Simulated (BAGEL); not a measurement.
# C3H4ClF (SMILES F[C@@H]1C[C@@H]1Cl): B3LYP/cc-pVDZ (density fitting with qzvpp-jkfit)

What is the energy change on altering one bond length of C3H4ClF at B3LYP/cc-pVDZ (density fitting with qzvpp-jkfit)? 

Program for the calculation: BAGEL 1.2.2.

6 further runs of the same task are left out: 6 that didn't finish.

**1. The structure to begin with**

C3H4ClF has 9 atoms, charge 0, and is taken as a singlet. SMILES: `F[C@@H]1C[C@@H]1Cl`. Geometry: relaxed at GFN2-xTB.

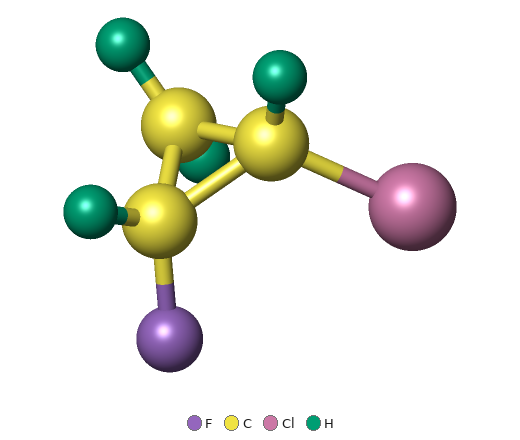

The structure, seen from a chosen angle (fluorine purple, carbon yellow, chlorine pink, hydrogen teal).

**2. A single-point energy at B3LYP/cc-pVDZ (density fitting with qzvpp-jkfit)**

Input file input.json:

```json
{ "bagel" : [

{
  "title" : "molecule",
  "basis" : "cc-pvdz.json",
  "df_basis" : "qzvpp-jkfit",
  "angstrom" : "true",
  "geometry" : [
    { "atom" : "F", "xyz" : [    0.843200,    0.672680,   -1.583860 ] },
    { "atom" : "C", "xyz" : [    0.715220,    0.417450,   -0.258400 ] },
    { "atom" : "C", "xyz" : [    0.111740,   -0.888420,    0.152040 ] },
    { "atom" : "C", "xyz" : [   -0.654720,    0.387410,    0.349100 ] },
    { "atom" : "Cl", "xyz" : [   -2.057130,    0.700270,   -0.659550 ] },
    { "atom" : "H", "xyz" : [    1.541720,    0.859190,    0.286870 ] },
    { "atom" : "H", "xyz" : [   -0.218060,   -1.535630,   -0.645680 ] },
    { "atom" : "H", "xyz" : [    0.505600,   -1.401180,    1.015370 ] },
    { "atom" : "H", "xyz" : [   -0.787580,    0.788240,    1.344110 ] }
  ]
},
{
  "title" : "ks",
  "xc_func" : "b3lyp"
},
{
  "title" : "print",
  "file" : "orbitals.molden",
  "orbitals" : "true"
}

]}
```

The basis set cc-pVDZ is read from a file made from the Basis Set Exchange's data (not shown).

Run with:

```bash
BAGEL_NUM_THREADS=1 BAGEL input.json > input.out
```

Standard output:

```text
* using 1 threads per process

  ===============================================================
  ===============================================================

  *** Geometry ***

  { "atom" : "F", "xyz" : [      1.593417,      1.271181,     -2.993062 ] },
  { "atom" : "C", "xyz" : [      1.351570,      0.788866,     -0.488305 ] },
  { "atom" : "C", "xyz" : [      0.211158,     -1.678870,      0.287314 ] },
  { "atom" : "C", "xyz" : [     -1.237241,      0.732099,      0.659703 ] },
  { "atom" : "Cl", "xyz" : [     -3.887412,      1.323319,     -1.246369 ] },
  { "atom" : "H", "xyz" : [      2.913429,      1.623634,      0.542106 ] },
  { "atom" : "H", "xyz" : [     -0.412074,     -2.901920,     -1.220158 ] },
  { "atom" : "H", "xyz" : [      0.955446,     -2.647846,      1.918771 ] },
  { "atom" : "H", "xyz" : [     -1.488311,      1.489558,      2.540000 ] },

  Number of auxiliary basis functions:      502

  Since a DF basis is specified, we compute 2- and 3-index integrals:
    o Being stored without compression. Storage requirement is 0.035 GB

  Number of basis functions:       94
  Number of electrons      :       48

    * METHOD: MOLECULE                             0.48

  *** Kohn-Sham DFT ***

    * Removing 18548 points whose weight is below 1.00e-10
    * Grid points: 115606

  === Nuclear Repulsion ===
   221.3820940968

       - DIIS with orbital gradients will be used.

  === KS iteration (b3lyp / cc-pvdz.json) ===
      0       -645.73462172          0.10808471           0.66
      1       -606.23276949          0.19060379           0.65
      2       -633.04955986          0.19428535           0.64
      3       -664.83686623          0.08907292           0.64
      4       -672.95148387          0.07930931           0.64
      5       -676.30289347          0.02531718           0.64
      6       -676.62294962          0.01414122           0.64
      7       -676.72884536          0.00449598           0.64
      8       -676.74180640          0.00137677           0.64
      9       -676.74364048          0.00028942           0.64
     10       -676.74374719          0.00009265           0.64
     11       -676.74375208          0.00003561           0.65
     12       -676.74375288          0.00000387           0.65
     13       -676.74375289          0.00000250           0.65
     14       -676.74375289          0.00000081           0.65
     15       -676.74375289          0.00000019           0.65
     16       -676.74375289          0.00000007           0.65
     17       -676.74375289          0.00000002           0.65
     18       -676.74375289          0.00000001           0.65
    * SCF iteration converged.

    * Permanent dipole moment:
           (   -0.460323,     0.298707,    -0.852030) a.u.

    * METHOD: KS                                  13.40

    * METHOD: PRINT                                0.04

  ===============================================================
```

It took 14 s on 1 thread of Arm Neoverse N1, shared host; peak memory 0.51 GiB.

**3. The distorted shape**

Input file calc.json:

```json
{ "bagel": [

{
  "title": "molecule",
  "basis": "cc-pvdz.json",
  "df_basis": "qzvpp-jkfit",
  "angstrom": "true",
  "geometry": [
    { "atom": "F", "xyz": [    1.544367,    0.516259,   -1.079563 ] },
    { "atom": "C", "xyz": [    1.416387,    0.261029,    0.245897 ] },
    { "atom": "C", "xyz": [    0.812907,   -1.044841,    0.656337 ] },
    { "atom": "C", "xyz": [    0.046447,    0.230989,    0.853397 ] },
    { "atom": "Cl", "xyz": [   -2.057130,    0.700270,   -0.659550 ] },
    { "atom": "H", "xyz": [    2.242887,    0.702769,    0.791167 ] },
    { "atom": "H", "xyz": [    0.483107,   -1.692051,   -0.141383 ] },
    { "atom": "H", "xyz": [    1.206767,   -1.557601,    1.519667 ] },
    { "atom": "H", "xyz": [   -0.086413,    0.631819,    1.848407 ] }
  ]
},
{ "title": "ks", "xc_func": "b3lyp" },
{ "title": "print", "file": "orbitals.molden", "orbitals": "true" }

]}
```

The basis set cc-pVDZ is read from a file made from the Basis Set Exchange's data (not shown).

Run with:

```bash
BAGEL_NUM_THREADS=1 BAGEL calc.json > calc.out
```

Standard output:

```text
* using 1 threads per process

  ===============================================================
  ===============================================================

  *** Geometry ***

  { "atom" : "F", "xyz" : [      2.918431,      0.975588,     -2.040078 ] },
  { "atom" : "C", "xyz" : [      2.676584,      0.493273,      0.464678 ] },
  { "atom" : "C", "xyz" : [      1.536172,     -1.974463,      1.240297 ] },
  { "atom" : "C", "xyz" : [      0.087772,      0.436506,      1.612687 ] },
  { "atom" : "Cl", "xyz" : [     -3.887412,      1.323319,     -1.246369 ] },
  { "atom" : "H", "xyz" : [      4.238442,      1.328041,      1.495089 ] },
  { "atom" : "H", "xyz" : [      0.912940,     -3.197513,     -0.267175 ] },
  { "atom" : "H", "xyz" : [      2.280459,     -2.943439,      2.871754 ] },
  { "atom" : "H", "xyz" : [     -0.163297,      1.193965,      3.492983 ] },

  Number of auxiliary basis functions:      502

  Since a DF basis is specified, we compute 2- and 3-index integrals:
    o Being stored without compression. Storage requirement is 0.035 GB

  Number of basis functions:       94
  Number of electrons      :       48

    * METHOD: MOLECULE                             0.46

  *** Kohn-Sham DFT ***

    * Removing 17464 points whose weight is below 1.00e-10
    * Grid points: 116690

  === Nuclear Repulsion ===
   195.9383432859

       - DIIS with orbital gradients will be used.

  === KS iteration (b3lyp / cc-pvdz.json) ===
      0       -647.66345527          0.10309329           0.69
      1       -611.23042336          0.18667668           0.68
      2       -621.06837578          0.23355809           0.68
      3       -662.98314822          0.09423886           0.68
      4       -670.76153979          0.09010823           0.68
      5       -676.27831149          0.02244796           0.68
      6       -676.47778572          0.01633934           0.68
      7       -676.58335730          0.00847162           0.67
      8       -676.62201607          0.00625433           0.68
      9       -676.65354477          0.00188913           0.68
     10       -676.65603375          0.00039401           0.68
     11       -676.65615860          0.00010660           0.69
     12       -676.65616956          0.00002378           0.69
     13       -676.65616993          0.00000939           0.69
     14       -676.65616997          0.00000924           0.69
     15       -676.65617003          0.00000125           0.69
     16       -676.65617003          0.00000091           0.69
     17       -676.65617003          0.00000025           0.69
     18       -676.65617003          0.00000020           0.69
     19       -676.65617003          0.00000004           0.69
     20       -676.65617003          0.00000001           0.69
     21       -676.65617003          0.00000001           0.69
    * SCF iteration converged.

    * Permanent dipole moment:
           (   -1.384041,     0.621957,    -1.293561) a.u.

    * METHOD: KS                                  16.23

    * METHOD: PRINT                                0.04

  ===============================================================
```

Run time: 17 s. Hardware: 1 thread of Arm Neoverse N1, shared host; peak memory 0.52 GiB.

**4. Summary of results**

At B3LYP/cc-pVDZ (density fitting with qzvpp-jkfit):

| quantity | value |
| --- | --- |
| first shape: total energy | -676.74375 Eh |
| first shape: dipole moment | 2.58 D |
| first shape: HOMO energy | -7.54 eV |
| first shape: LUMO energy | 0.48 eV |
| first shape: HOMO–LUMO gap | 8.02 eV |
| distorted shape: total energy | -676.65617 Eh |
| distorted shape: dipole moment | 5.07 D |
| distorted shape: HOMO energy | -7.58 eV |
| distorted shape: LUMO energy | -4.36 eV |
| distorted shape: HOMO–LUMO gap | 3.22 eV |
| energy change with the C4–Cl5 bond stretched from 1.756 to 2.633 Å | 2.383 eV |

One bond (distorted shape) is far stretched, which a spin-restricted single reference describes badly; a broken-symmetry solution may lie lower. With the C4–Cl5 bond stretched from 1.756 to 2.633 Å the energy rises by 2.38 eV (230 kJ/mol). The first shape isn't relaxed at this level, so the change isn't measured from a minimum. A restricted reference can't describe the breaking bond well at this length.
